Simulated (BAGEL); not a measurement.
# HNO3 (nitric acid) at PBE0/def2-SVPD (density fitting with cc-pvqz-jkfit)

What is the energy change on altering one bond length of HNO3 (nitric acid) at PBE0/def2-SVPD (density fitting with cc-pvqz-jkfit)? 

Program for the calculation: BAGEL 1.2.2.

2 further runs of the same task are left out: 2 set aside as unsound or not needed.

**1. The molecule**

HNO3 has 5 atoms, charge 0, and is taken as a singlet. SMILES: `O=[N+]([O-])O`. Geometry: relaxed at PBE0-D4/def2-TZVP. This is one conformer, not always the lowest.

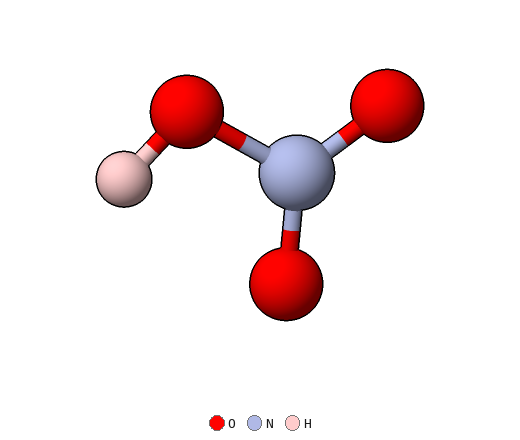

The structure, seen from a chosen angle (oxygen red, nitrogen light blue, hydrogen pink).

**2. The energy at PBE0/def2-SVPD (density fitting with cc-pvqz-jkfit)**

The input, job.json:

```json
{ "bagel": [

{
  "title": "molecule",
  "basis": "def2-svpd.json",
  "df_basis": "cc-pvqz-jkfit",
  "angstrom": true,
  "geometry": [
    { "atom": "O", "xyz": [    1.317870,   -0.315800,    0.746500 ] },
    { "atom": "N", "xyz": [    0.253090,   -0.279730,    0.226190 ] },
    { "atom": "O", "xyz": [   -0.596440,   -1.123960,    0.141450 ] },
    { "atom": "O", "xyz": [   -0.044080,    0.932950,   -0.373960 ] },
    { "atom": "H", "xyz": [   -0.930440,    0.786540,   -0.740170 ] }
  ]
},
{ "title": "ks", "xc_func": "pbe0" },
{ "title": "print", "file": "orbitals.molden", "orbitals": true }

]}
```

The basis set def2-SVPD is read from a file made from the Basis Set Exchange's data (not shown).

Started as:

```console
$ BAGEL_NUM_THREADS=1 BAGEL job.json > job.out
```

The log of the run:

```text
* using 1 threads per process

  ===============================================================
  ===============================================================

  *** Geometry ***

  { "atom" : "O", "xyz" : [      2.490413,     -0.596776,      1.410681 ] },
  { "atom" : "N", "xyz" : [      0.478271,     -0.528613,      0.427437 ] },
  { "atom" : "O", "xyz" : [     -1.127108,     -2.123977,      0.267302 ] },
  { "atom" : "O", "xyz" : [     -0.083299,      1.763020,     -0.706682 ] },
  { "atom" : "H", "xyz" : [     -1.758277,      1.486345,     -1.398719 ] },

  Number of auxiliary basis functions:      475

  Since a DF basis is specified, we compute 2- and 3-index integrals:
    o Being stored without compression. Storage requirement is 0.036 GB

  Number of basis functions:       97
  Number of electrons      :       32

    * METHOD: MOLECULE                             0.15

  *** Kohn-Sham DFT ***

    * Removing 8490 points whose weight is below 1.00e-10
    * Grid points: 66040

  === Nuclear Repulsion ===
   127.6359633179

       - DIIS with orbital gradients will be used.

  === KS iteration (pbe0 / def2-svpd.json) ===
      0       -253.44725962          0.14360113           0.19
      1       -226.87164591          0.19927393           0.18
      2       -243.70588130          0.15171875           0.18
      3       -273.42747975          0.11885297           0.21
      4       -279.74908946          0.04339680           0.20
      5       -279.54927356          0.04570760           0.18
      6       -280.01662148          0.03004382           0.18
      7       -280.08202905          0.02739997           0.18
      8       -280.36290798          0.01103004           0.18
      9       -280.41010086          0.00163023           0.18
     10       -280.41091333          0.00065462           0.21
     11       -280.41065355          0.00102331           0.18
     12       -280.41109969          0.00018589           0.18
     13       -280.41111218          0.00002955           0.18
     14       -280.41111237          0.00002155           0.18
     15       -280.41111256          0.00000333           0.18
     16       -280.41111257          0.00000170           0.18
     17       -280.41111257          0.00000059           0.17
     18       -280.41111257          0.00000050           0.18
     19       -280.41111257          0.00000011           0.17
     20       -280.41111257          0.00000005           0.17
     21       -280.41111257          0.00000004           0.18
     22       -280.41111257          0.00000001           0.17
    * SCF iteration converged.

    * Permanent dipole moment:
           (    0.671396,    -0.443474,     0.487182) a.u.

    * METHOD: KS                                   4.46

    * METHOD: PRINT                                0.01

  ===============================================================
```

Run time: 5.1 s. Hardware: 1 thread of Intel Xeon 6975P-C (Granite Rapids), shared host; peak memory 0.32 GiB.

**3. The distorted shape at the same level**

The input, input.json:

```json
{ "bagel": [

{
  "title": "molecule",
  "basis": "def2-svpd.json",
  "df_basis": "cc-pvqz-jkfit",
  "angstrom": true,
  "geometry": [
    { "atom": "O", "xyz": [    1.997491,    0.359581,    0.814292 ] },
    { "atom": "N", "xyz": [    0.932711,    0.395651,    0.293982 ] },
    { "atom": "O", "xyz": [   -0.596440,   -1.123960,    0.141450 ] },
    { "atom": "O", "xyz": [    0.635541,    1.608331,   -0.306168 ] },
    { "atom": "H", "xyz": [   -0.250819,    1.461921,   -0.672378 ] }
  ]
},
{ "title": "ks", "xc_func": "pbe0" },
{ "title": "print", "file": "orbitals.molden", "orbitals": true }

]}
```

The basis set def2-SVPD is read from a file made from the Basis Set Exchange's data (not shown).

Started as:

```console
$ BAGEL_NUM_THREADS=1 BAGEL input.json > input.out
```

The log of the run:

```text
* using 1 threads per process

  ===============================================================
  ===============================================================

  *** Geometry ***

  { "atom" : "O", "xyz" : [      3.774711,      0.679510,      1.538789 ] },
  { "atom" : "N", "xyz" : [      1.762568,      0.747672,      0.555545 ] },
  { "atom" : "O", "xyz" : [     -1.127108,     -2.123977,      0.267302 ] },
  { "atom" : "O", "xyz" : [      1.200998,      3.039305,     -0.578574 ] },
  { "atom" : "H", "xyz" : [     -0.473979,      2.762630,     -1.270610 ] },

  Number of auxiliary basis functions:      475

  Since a DF basis is specified, we compute 2- and 3-index integrals:
    o Being stored without compression. Storage requirement is 0.036 GB

  Number of basis functions:       97
  Number of electrons      :       32

    * METHOD: MOLECULE                             0.15

  *** Kohn-Sham DFT ***

    * Removing 7329 points whose weight is below 1.00e-10
    * Grid points: 67201

  === Nuclear Repulsion ===
   107.3566479299

       - DIIS with orbital gradients will be used.

  === KS iteration (pbe0 / def2-svpd.json) ===
      0       -239.00134790          0.11814939           0.19
      1       -167.67142253          0.21754960           0.18
      2       -242.39943116          0.14524256           0.18
      3       -267.32372018          0.16939982           0.21
      4       -275.09483183          0.10043694           0.24
      5       -276.47604393          0.08134061           0.19
      6       -279.54088845          0.04139951           0.19
      7       -277.62701888          0.06502797           0.19
      8       -271.66944558          0.08012324           0.19
      9       -278.50545123          0.04313657           0.19
     10       -278.57575157          0.04260159           0.19
     11       -278.56589801          0.04328849           0.19
     12       -279.45179458          0.03706513           0.19
     13       -278.86643871          0.04154814           0.21
     14       -272.22175691          0.07599453           0.19
     15       -279.08130800          0.04184568           0.18
     16       -278.84270548          0.04276059           0.18
     17       -278.64132469          0.04270896           0.19
     18       -278.62204766          0.04324195           0.19
     19       -278.82676589          0.04074596           0.19
     20       -271.23587540          0.08036093           0.19
     21       -279.66628653          0.03166328           0.19
     22       -278.64946763          0.04267979           0.20
     23       -278.72365214          0.04241212           0.19
     24       -278.66015417          0.04332729           0.19
     25       -278.72604736          0.04304749           0.19
     26       -271.36641431          0.08244465           0.18
     27       -279.80919196          0.02847106           0.18
     28       -278.93752738          0.04175871           0.19
     29       -278.85537901          0.04169428           0.19
     30       -278.98151481          0.04183705           0.19
     31       -278.75937624          0.04207436           0.20
     32       -272.06884160          0.08689160           0.19
     33       -280.04623701          0.01870812           0.19
     34       -279.49044955          0.03401935           0.19
     35       -279.36290349          0.03667272           0.19
     36       -279.51293981          0.03473166           0.18
     37       -279.49399053          0.03384008           0.19
     38       -276.52289826          0.07148606           0.19
     39       -279.84401418          0.02577612           0.19
     40       -280.05045352          0.01785647           0.19
     41       -280.15539034          0.01119640           0.19
     42       -280.18936358          0.00824381           0.19
     43       -280.21760062          0.00359313           0.20
     44       -280.22288189          0.00076318           0.19
     45       -280.22314369          0.00008572           0.19
     46       -280.22315507          0.00003202           0.19
     47       -280.22316038          0.00001965           0.19
     48       -280.22316396          0.00002305           0.19
     49       -280.22316584          0.00000914           0.19
     50       -280.22316606          0.00001197           0.19
     51       -280.22316623          0.00000281           0.18
     52       -280.22316623          0.00000258           0.18
     53       -280.22316623          0.00000031           0.18
     54       -280.22316623          0.00000041           0.18
     55       -280.22316623          0.00000027           0.19
     56       -280.22316623          0.00000009           0.19
     57       -280.22316623          0.00000010           0.20
     58       -280.22316623          0.00000007           0.19
     59       -280.22316623          0.00000005           0.20
     60       -280.22316623          0.00000002           0.19
     61       -280.22316623          0.00000004           0.19
     62       -280.22316623          0.00000001           0.18
     63       -280.22316623          0.00000001           0.18
     64       -280.22316623          0.00000001           0.18
    * SCF iteration converged.

    * Permanent dipole moment:
           (   -0.032576,    -1.044176,     0.379512) a.u.

    * METHOD: KS                                  12.62

    * METHOD: PRINT                                0.01

  ===============================================================
```

Wall time 13 s (1 thread of Intel Xeon 6975P-C (Granite Rapids), shared host); peak memory 0.32 GiB.

**4. Summary of results**

Level: PBE0/def2-SVPD (density fitting with cc-pvqz-jkfit).

| quantity | value |
| --- | --- |
| first shape: total energy | -280.41111 Eh |
| first shape: dipole moment | 2.39 D |
| first shape: HOMO energy | -9.71 eV |
| first shape: LUMO energy | -2.22 eV |
| first shape: HOMO–LUMO gap | 7.49 eV |
| distorted shape: total energy | -280.22317 Eh |
| distorted shape: dipole moment | 2.83 D |
| distorted shape: HOMO energy | -8.64 eV |
| distorted shape: LUMO energy | -5.11 eV |
| distorted shape: HOMO–LUMO gap | 3.53 eV |
| energy change with the N2–O3 bond stretched from 1.201 to 2.161 Å | 5.114 eV |

**Reading.** One bond (distorted shape) is far stretched, which a spin-restricted single reference describes badly; a broken-symmetry solution may lie lower. With the N2–O3 bond stretched from 1.201 to 2.161 Å the energy rises by 5.11 eV (493 kJ/mol). The first shape isn't relaxed at this level, so the change isn't measured from a minimum. A restricted reference can't describe the breaking bond well at this length.
